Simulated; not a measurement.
**Frequency calculation of HF**

- system: HF, SMILES F
- method: CCSD(T)/cc-pVTZ, RHF

The geometry was optimised with CCSD(T)/cc-pVTZ. Figures and captions count atoms from 1; the log counts them from 0 in places.

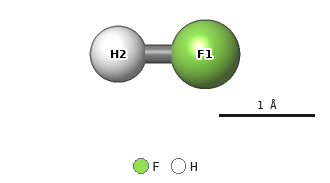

The structure (ball-and-stick view, seen at a tilt; atoms are numbered from 1 in the order of the input).

Summary

| quantity | value |
| --- | --- |
| outcome | converged |
| total energy | −100.338356 hartree |
| SCF energy | −100.058000 hartree |
| MP2 energy | −100.329786 hartree |
| CCSD energy | −100.331989 hartree |
| correlation energy | −0.280356 hartree |
| (T) correction | −0.006367 hartree |
| basis functions | 44 |
| largest force | 0.000 eV/Å |
| T1 diagnostic | 0.007 |
| SCF solution under orbital rotations | stable |
| zero-point energy | 0.009516 hartree |
| wavenumbers, lowest and highest | 4177 cm⁻¹ |
| hardware | 1 thread of Arm Neoverse V2, 240 GiB of memory available, shared host |
| wall time | 19 s |
| peak memory | 0.16 GiB |

The input
```yaml
crystal:
  periodic: [false, false, false]
  atoms:
    - {symbol: F, position_ang: [-0.388846, 0.144172, -0.195819]}
    - {symbol: H, position_ang: [0.388846, -0.144172, 0.195819]}
basis:
  gaussian: {orbitals: cc-pVTZ}
correlation: {method: ccsd_t}
accuracy: high
scf: {omitted_lower_state_checks: [cluster_reference]}
phonons: {temperatures: {t_min: 298.15, t_max: 298.15, t_step: 1}}
```

Launch command:
```bash
dft run run.yaml --threads 1 --pin off --max-ram 3480MiB --events-out events.jsonl --progress --plain --runs-dir runs
```

The program's output
```
Functional definition: HF
  name "HF"
  exchange = exact_x
  correlation = 0
these checks for a lower state are left out or cut short: cluster_reference
612 factors; integrals over basis functions are off by at most 1.9e-9 eV
mean field evaluation 1: about -2721.7942 eV, gradient 2.5e1 eV
mean field evaluation 2: about -2721.7942 eV, gradient 2.5e1 eV
mean field evaluation 4: about -2722.7123 eV, gradient 1.2e0 eV
mean field evaluation 8: about -2722.7169 eV, gradient 8.3e-3 eV
mean field -2722.71689351 eV, -100.0580003127 hartree, gradient 1.4e-8 eV, S^2 0.000000; 0 other end points of the search recorded, 0 dependent functions left out
1 core orbitals not correlated: weight in the atoms' cores, before any rotation towards them, 1.000 or more for the frozen orbitals, at most 0.000 for the correlated occupied ones
reference -2722.71689351 eV, -100.0580003127 hartree; 4, 4 occupied and 39, 39 virtual orbitals, 612 factors
second order -7.39565501 eV of doubles, -0.00000000 eV of singles
cycle   1  -7.32643243 eV  change    6.9e-2 eV  update   3.5e-2
cycle   2  -7.43760083 eV  change   -1.1e-1 eV  update   8.7e-3
cycle   3  -7.45762855 eV  change   -2.0e-2 eV  update   3.4e-3
cycle   4  -7.45530770 eV  change    2.3e-3 eV  update   5.3e-4
cycle   5  -7.45555865 eV  change   -2.5e-4 eV  update   1.6e-4
cycle   6  -7.45562507 eV  change   -6.6e-5 eV  update   3.6e-5
cycle   7  -7.45561418 eV  change    1.1e-5 eV  update   1.1e-5
cycle   8  -7.45561509 eV  change   -9.1e-7 eV  update   2.5e-6
cycle   9  -7.45561405 eV  change    1.0e-6 eV  update   4.0e-7
cycle  10  -7.45561402 eV  change    3.0e-8 eV  update   6.3e-8
cycle  11  -7.45561412 eV  change   -9.7e-8 eV  update   2.3e-8
cycle  12  -7.45561411 eV  change    1.1e-8 eV  update   1.2e-8
cycle  13  -7.45561413 eV  change   -2.4e-8 eV  update   7.2e-9
cycle  14  -7.45561361 eV  change    5.2e-7 eV  update   4.8e-8
cycle  15  -7.45561361 eV  change  -1.9e-10 eV  update   1.2e-8
cycle  16  -7.45561359 eV  change    1.8e-8 eV  update   3.4e-9
cycle  17  -7.45561359 eV  change   3.5e-10 eV  update  6.4e-10
perturbative correction -0.17326489 eV, -0.0063673673 hartree
the calculation of the forces begins
these checks for a lower state are left out or cut short: starts, cluster_reference, orbital_swaps, neighbouring_geometries, increment
612 factors; integrals over basis functions are off by at most 1.9e-9 eV
mean field evaluation 16: about -2722.7169 eV, gradient 1.1e-1 eV
mean field -2722.71688917 eV, -100.0580001533 hartree, gradient 6.9e-9 eV, S^2 0.000000; 0 other end points of the search recorded, 0 dependent functions left out
[... from here on the field's lines of each further geometry are left out, up to the last ...]
1 core orbitals not correlated: weight in the atoms' cores, before any rotation towards them, 1.000 or more for the frozen orbitals, at most 0.000 for the correlated occupied ones
reference -2722.71351987 eV, -100.0578763336 hartree; 4, 4 occupied and 39, 39 virtual orbitals, 612 factors
second order -7.39895210 eV of doubles, -0.00000000 eV of singles
cycle   1  -7.32878545 eV  change    7.0e-2 eV  update   3.5e-2
cycle   2  -7.44034053 eV  change   -1.1e-1 eV  update   8.7e-3
cycle   3  -7.46051254 eV  change   -2.0e-2 eV  update   3.4e-3
cycle   4  -7.45816975 eV  change    2.3e-3 eV  update   5.4e-4
cycle   5  -7.45842319 eV  change   -2.5e-4 eV  update   1.7e-4
cycle   6  -7.45848989 eV  change   -6.7e-5 eV  update   3.6e-5
cycle   7  -7.45847879 eV  change    1.1e-5 eV  update   1.1e-5
cycle   8  -7.45847986 eV  change   -1.1e-6 eV  update   2.5e-6
cycle   9  -7.45847857 eV  change    1.3e-6 eV  update   4.0e-7
cycle  10  -7.45847859 eV  change   -2.2e-8 eV  update   6.5e-8
cycle  11  -7.45847864 eV  change   -5.2e-8 eV  update   1.9e-8
cycle  12  -7.45847864 eV  change   -2.8e-9 eV  update   1.1e-8
cycle  13  -7.45847835 eV  change    2.9e-7 eV  update   4.5e-8
cycle  14  -7.45847835 eV  change   -3.0e-9 eV  update   1.1e-8
cycle  15  -7.45847835 eV  change    8.0e-9 eV  update   2.5e-9
cycle  16  -7.45847834 eV  change    1.3e-9 eV  update  6.2e-10
cycle  17  -7.45847834 eV  change   9.8e-11 eV  update  1.2e-10
perturbative correction -0.17358350 eV, -0.0063790759 hartree
the calculation of the forces begins
these checks for a lower state are left out or cut short: starts, cluster_reference, orbital_swaps, neighbouring_geometries, increment
612 factors; integrals over basis functions are off by at most 1.9e-9 eV
mean field -2722.71988304 eV, -100.0581101760 hartree, gradient 1.1e-8 eV, S^2 0.000000; 0 other end points of the search recorded, 0 dependent functions left out
1 core orbitals not correlated: weight in the atoms' cores, before any rotation towards them, 1.000 or more for the frozen orbitals, at most 0.000 for the correlated occupied ones
reference -2722.71988304 eV, -100.0581101760 hartree; 4, 4 occupied and 39, 39 virtual orbitals, 612 factors
second order -7.39235574 eV of doubles, -0.00000000 eV of singles
cycle   1  -7.32407640 eV  change    6.8e-2 eV  update   3.5e-2
cycle   2  -7.43485980 eV  change   -1.1e-1 eV  update   8.6e-3
cycle   3  -7.45474405 eV  change   -2.0e-2 eV  update   3.4e-3
cycle   4  -7.45244464 eV  change    2.3e-3 eV  update   5.3e-4
cycle   5  -7.45269377 eV  change   -2.5e-4 eV  update   1.6e-4
cycle   6  -7.45275943 eV  change   -6.6e-5 eV  update   3.5e-5
cycle   7  -7.45274888 eV  change    1.1e-5 eV  update   1.1e-5
cycle   8  -7.45274967 eV  change   -7.9e-7 eV  update   2.5e-6
cycle   9  -7.45274870 eV  change    9.7e-7 eV  update   4.0e-7
cycle  10  -7.45274854 eV  change    1.5e-7 eV  update   6.2e-8
cycle  11  -7.45274860 eV  change   -5.6e-8 eV  update   2.1e-8
cycle  12  -7.45274860 eV  change   -3.5e-9 eV  update   1.0e-8
cycle  13  -7.45274847 eV  change    1.4e-7 eV  update   4.8e-8
cycle  14  -7.45274848 eV  change   -1.1e-8 eV  update   1.2e-8
cycle  15  -7.45274847 eV  change    9.1e-9 eV  update   2.7e-9
cycle  16  -7.45274847 eV  change    1.6e-9 eV  update  7.3e-10
cycle  17  -7.45274847 eV  change  -1.2e-10 eV  update  1.5e-10
perturbative correction -0.17294690 eV, -0.0063556813 hartree
the calculation of the forces begins
Total energy: -2730.34577200 eV, -100.3383564260 hartree
Atom 0 at    -0.388846     0.144172    -0.195819 Å, force    -0.000164     0.000061    -0.000083 eV/Å
Atom 1 at     0.388846    -0.144172     0.195819 Å, force     0.000164    -0.000061     0.000083 eV/Å
Dipole moment:     0.319153    -0.118332     0.160722 e Å
Vibrations: 4177.20 cm⁻¹, zero-point energy 0.258953 eV
Checks for a lower state left out: cluster_reference
```
